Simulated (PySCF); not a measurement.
```
atom    x (Å)    y (Å)    z (Å)
   C  -2.9699  -0.7213   0.0177
   C  -1.5346  -0.3422  -0.3301
   C  -0.7846   0.2126   0.8783
  Si   1.0149   0.7007   0.5237
   N   1.0452   1.7052  -0.8696
   N   1.8557  -0.7772   0.0561
   C   3.1280  -0.6822  -0.3445
   O   3.7249   0.3653  -0.4130
   H  -2.9870  -1.4819   0.7961
   H  -3.5151   0.1477   0.3800
   H  -3.4885  -1.1121  -0.8553
   H  -1.0143  -1.2227  -0.7130
   H  -1.5387   0.4047  -1.1248
   H  -1.3146   1.0896   1.2484
   H  -0.8179  -0.5202   1.6858
   H   1.6751   1.1672   1.7494
   H   0.5303   2.5712  -0.8693
   H   1.9542   1.8418  -1.2874
   H   1.4320  -1.6889   0.0819
   H   3.5997  -1.6465  -0.6134
```

Geometry: GFN2-xTB.

Method: PBE0/pcSseg-1, SCF density, gas phase, non-relativistic (PySCF 2.14.0).

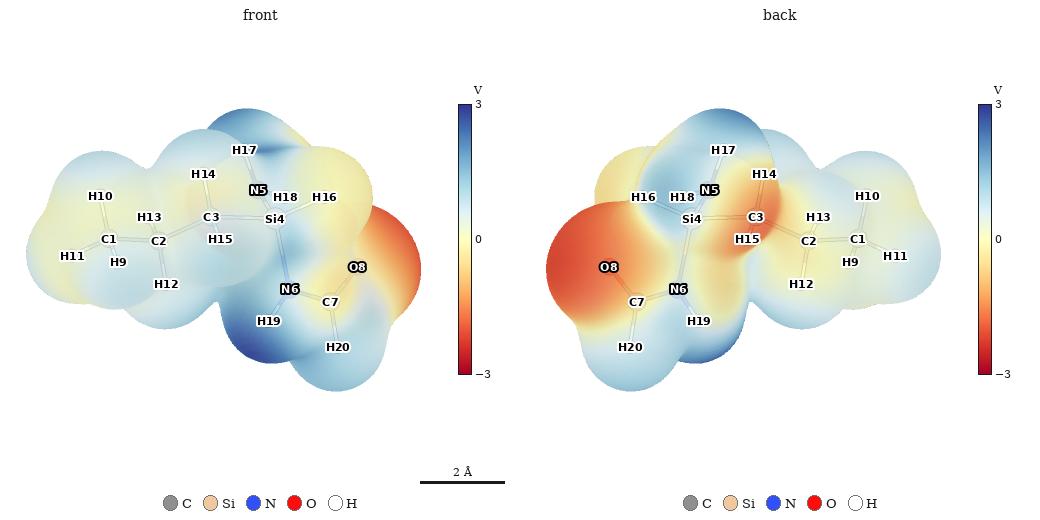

C4H12N2OSi. The molecular electrostatic potential painted on the density surface at 0.004 e/bohr³, seen from the front and from behind; red is negative and blue positive.

Q: Describe the electrostatic potential map.

A: The most negative region (about −2.2 V) lies over O8, the most positive (about +2.7 V) over H19. O8 is a likely acceptor of a hydrogen bond.

Q: What dipole moment does the calculation give?

A: Its dipole moment is 2.89 D.

Timing: the PBE0/pcSseg-1 NMR shielding run behind this (20 atoms in its input) took 24 s of wall time on one thread of AMD EPYC 9B45, with a peak memory of 0.97 GiB. The host was shared with other jobs.
